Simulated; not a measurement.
A series of calculations on H₈SO₆

## 1. Relaxation

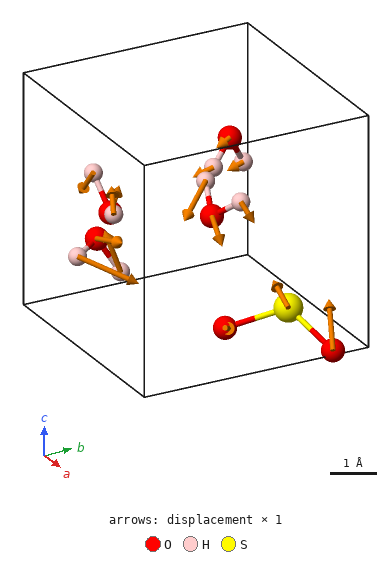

A relaxation of an amorphous cell of composition H8SO6. The starting structure is drawn; orange arrows show the displacements, at their true length.

The picture is a ball-and-stick view of the cell of the calculation, seen from a free direction.

The cell holds 4 H2O + 1 SO2. The run prepares the start of a later molecular dynamics calculation, from a guessed geometry.

Theory: DFT PBE-D3(BJ), scalar-relativistic, plane waves, PAW.

Input
```yaml
accuracy: low
crystal:
  lattice:
    - [5.58918, 0.0, 0.0]
    - [0.0, 5.58918, 0.0]
    - [0.0, 0.0, 5.58918]
  atoms:
    - { symbol: O, position: [0.6492777, 0.4905534, 0.5359466] }
    - { symbol: H, position: [0.7778679, 0.550038, 0.6357291] }
    - { symbol: H, position: [0.505452, 0.5402316, 0.6188722] }
    - { symbol: O, position: [0.6055198, 0.0613981, 0.6253783] }
    - { symbol: H, position: [0.7523964, -0.0031624, 0.6908733] }
    - { symbol: H, position: [0.4916261, 0.0464451, 0.7551283] }
    - { symbol: O, position: [0.1337417, 0.848477, 0.5909614] }
    - { symbol: H, position: [0.0855232, 0.9348235, 0.44866] }
    - { symbol: H, position: [0.2346365, 0.7211776, 0.5305831] }
    - { symbol: O, position: [0.0205906, 0.3161068, 0.2245232] }
    - { symbol: H, position: [0.1217534, 0.1755468, 0.2182454] }
    - { symbol: H, position: [0.0585467, 0.4016248, 0.0786588] }
    - { symbol: S, position: [0.7558723, 0.7741299, 0.1219487] }
    - { symbol: O, position: [0.9842452, 0.8501017, 0.0129478] }
    - { symbol: O, position: [0.6334168, 0.5576403, 0.0328196] }
basis:
  ecutwfc: 420.0
kpoints:
  mp_grid: { grid: [1, 1, 1] }
hamiltonian:
  xc: pbe
  dispersion: d3bj
scf:
  occupations: { method: fermi_dirac, width: 0.02 }
  lower_state_search: "off"
relax:
  f_tol: 0.3
  max_steps: 15
  adjacent_minimum: "off"
```

Command:
```bash
dft run input.yaml --threads 1 --pin off --max-ram 3072MiB --backend cpu --events-out ev --progress --plain --runs-dir out
```

Question: What did the optimiser do to the structure, and how much energy did it gain?

Answer: The atom that moves furthest is H11 (1.48 Å along [2 2 −1]). By element the largest moves are H 1.48 Å, O 1.23 Å, S 0.91 Å. The cell stays as it was. Among the contacts that change: O1–H3 0.969 → 1.002 Å, O4–H6 0.969 → 0.989 Å, S13–O14 1.477 → 1.465 Å, O10–H11 0.969 → 0.976 Å. Among the angles between lasting bonds that change: O14–S13–O15 119.8° → 115.5°, H2–O1–H3 104.0° → 108.2°, H11–O10–H12 104.0° → 106.0°. The energy falls by 182 meV per atom in 14 geometry steps. The largest force component goes from 1.5 to 0.27 eV/Å.

Limits of the set-up: the program's low-accuracy preset was used; the periodic images lie only 5.6 Å apart, so the values are limited by the cell's size.

## 2. Dynamics

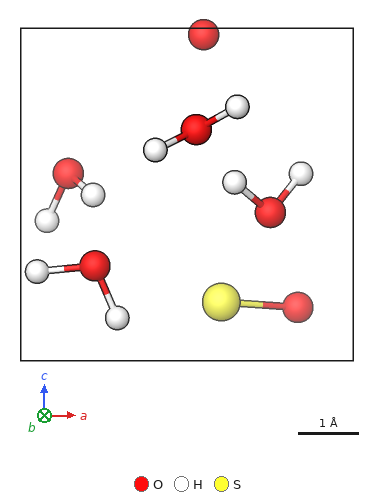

Starting frame of a dynamics run of a periodic cell with 4 H2O + 1 SO2 at 1.295 g/cm³. Style: ball-and-stick. Shown: the simulation cell, along the b axis.

Method: DFT PBE-D3(BJ), scalar-relativistic, plane waves, PAW.

Input file:
```yaml
accuracy: low
crystal:
  lattice:
    - [5.58918, 0.0, 0.0]
    - [0.0, 5.58918, 0.0]
    - [0.0, 0.0, 5.58918]
  atoms:
    - { symbol: O, position: [0.75051561, 0.48155561, 0.44598902] }
    - { symbol: H, position: [0.84264834, 0.57586733, 0.5623857] }
    - { symbol: H, position: [0.64304674, 0.37029611, 0.53670081] }
    - { symbol: O, position: [0.52796041, 0.14239261, 0.69502165] }
    - { symbol: H, position: [0.65136963, 0.0409701, 0.76352878] }
    - { symbol: H, position: [0.40489601, 0.03118741, 0.63363333] }
    - { symbol: O, position: [0.1432299, 0.78243936, 0.56327272] }
    - { symbol: H, position: [0.07923773, 0.8642037, 0.42128647] }
    - { symbol: H, position: [0.21763188, 0.63729184, 0.49864528] }
    - { symbol: O, position: [0.22329996, 0.32018932, 0.28552718] }
    - { symbol: H, position: [0.29051464, 0.3586947, 0.12892801] }
    - { symbol: H, position: [0.04969671, 0.33410905, 0.26832829] }
    - { symbol: S, position: [0.60324851, 0.7883132, 0.17686095] }
    - { symbol: O, position: [0.83307945, 0.91314763, 0.16074401] }
    - { symbol: O, position: [0.55009077, 0.62447423, -0.01957641] }
basis:
  ecutwfc: 420.0
kpoints:
  mp_grid: { grid: [1, 1, 1] }
hamiltonian:
  xc: pbe
  dispersion: d3bj
scf:
  occupations: { method: fermi_dirac, width: 0.02 }
  lower_state_search: "off"
md:
  timestep: 0.5
  n_steps: 300
  ensemble: nvt_langevin
  temperature: 1000.0
  initial_velocities: maxwell_boltzmann
  seed: 914891
  friction: 0.02
  masses: [{ species: H, mass: 2.014 }]
```

Command:
```bash
dft run input.yaml --threads 1 --pin off --max-ram 3072MiB --backend cpu --events-out ev --progress --plain --runs-dir out
```

### Predict how the run goes.

Over the second half the temperature averages 879 K (spread ±198 K). The potential energy in the second half lies on average 113 meV per atom above the first frame. Root-mean-square distances from the starting positions over the second half, with the common drift of all atoms taken out: H 0.61 Å, O 0.37 Å, S 0.13 Å. The heavy atoms stay within a fraction of a molecule's size of their starting places, while the hydrogen atoms travel further, as molecules turn; so short a run doesn't tell a liquid from a solid.

Along the run (each row but the first and the last is the mean over the interval that it begins):

| time (fs) | potential energy (meV/atom) | T (K) |
| --- | --- | --- |
| 0.0 | 0.0 | 933 |
| 25.0 | 64.9 | 576 |
| 50.0 | 86.0 | 754 |
| 75.0 | 122.5 | 726 |
| 100.0 | 107.8 | 804 |
| 125.0 | 106.8 | 1103 |
| 150.0 | 137.4 | 1058 |

The paths of the atoms:

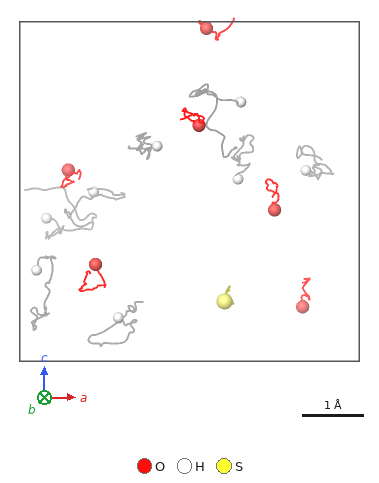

Limits of the set-up: the program's low-accuracy preset was used; masses were changed (H 2.014 u), which shifts the vibrations; the periodic images lie only 5.6 Å apart, so the values are limited by the cell's size.

## 3. Dynamics

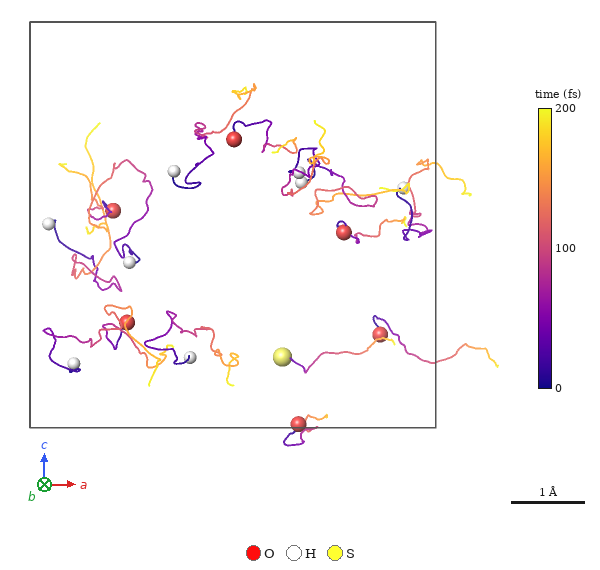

Molecular dynamics of a periodic cell with 4 H2O + 1 SO2 at 1.295 g/cm³, 200 fs long. It starts from the last geometry of an earlier run, with fresh velocities. Lines trace each atom's path, coloured by time; spheres stand at the starting positions. Seen along the b axis in the simulation cell.

Computed with DFT PBE-D3(BJ), scalar-relativistic, plane waves, PAW. Settings: plane-wave cutoff 420 eV; k-point mesh 1 × 1 × 1; Fermi-Dirac smearing 0.02 eV; low-accuracy preset; Langevin thermostat and barostat (NPT); set temperature 1000 K; time step 0.5 fs; H given the mass 2.014 u; friction 0.05 per fs; target pressure 0 GPa.

The input:
```yaml
accuracy: low
crystal:
  lattice:
    - [5.58918, 0.0, 0.0]
    - [0.0, 5.58918, 0.0]
    - [0.0, 0.0, 5.58918]
  atoms:
    - { symbol: O, position: [0.77368568, 0.48348904, 0.48137335] }
    - { symbol: H, position: [0.92102546, 0.54063955, 0.59078909] }
    - { symbol: H, position: [0.66918713, 0.3951757, 0.60421658] }
    - { symbol: O, position: [0.50302413, 0.14619845, 0.71075471] }
    - { symbol: H, position: [0.66329218, 0.13401287, 0.62868423] }
    - { symbol: H, position: [0.35508725, 0.16068428, 0.6322415] }
    - { symbol: O, position: [0.2048856, 0.77793647, 0.53494401] }
    - { symbol: H, position: [0.04578067, 0.85761893, 0.50235703] }
    - { symbol: H, position: [0.2450732, 0.67960881, 0.40745191] }
    - { symbol: O, position: [0.23926056, 0.33746914, 0.25928858] }
    - { symbol: H, position: [0.39472675, 0.35738986, 0.17303035] }
    - { symbol: H, position: [0.10806387, 0.3137392, 0.1580425] }
    - { symbol: S, position: [0.62229508, 0.82695728, 0.17427594] }
    - { symbol: O, position: [0.86306364, 0.91549901, 0.22970653] }
    - { symbol: O, position: [0.66158361, 0.63703716, 0.00896797] }
basis:
  ecutwfc: 420.0
kpoints:
  mp_grid: { grid: [1, 1, 1] }
hamiltonian:
  xc: pbe
  dispersion: d3bj
scf:
  occupations: { method: fermi_dirac, width: 0.02 }
  lower_state_search: "off"
md:
  timestep: 0.5
  n_steps: 400
  ensemble: npt_langevin
  temperature: 1000.0
  initial_velocities: maxwell_boltzmann
  seed: 533135
  friction: 0.05
  pressure: 0.0
  fix_cell: [angles]
  masses: [{ species: H, mass: 2.014 }]
```

Launched with:
```bash
dft run input.yaml --threads 1 --pin off --max-ram 3072MiB --backend cpu --events-out ev --progress --plain --runs-dir out
```

Describe the motion.

In the second half of the run the atoms are, in the root-mean-square, this far from where they began (common drift taken out): H 0.85 Å, S 0.61 Å, O 0.57 Å. The heavy atoms stay within a fraction of a molecule's size of their starting places; so short a run doesn't tell a liquid from a solid. Over the second half the temperature averages 1129 K (spread ±282 K). The potential energy still changes at the end, so equilibrium isn't shown. The potential energy in the second half lies on average 2.4 meV per atom below the first frame. The mean pressure there is 0.2 GPa. The volume ends +35.7 % from the start. The conserved quantity stays between −0.83 and 0.26 meV per atom of its start. A straight-line fit has a slope that amounts to −0.02 meV per atom over 200 fs (under 0.1 % of the mean kinetic energy), and the ripple about it is 0.5 % of the kinetic energy's fluctuation. With a drift under 2 % and a ripple under 7 %, the integration is accurate.

Limits of the set-up: the program's low-accuracy preset was used; masses were changed (H 2.014 u), which shifts the vibrations; the periodic images lie only 5.6 Å apart, so the values are limited by the cell's size.

Cost: 7.4 min on 1 thread of Arm Neoverse V2, with other jobs on the host, peak memory 0.35 GiB.
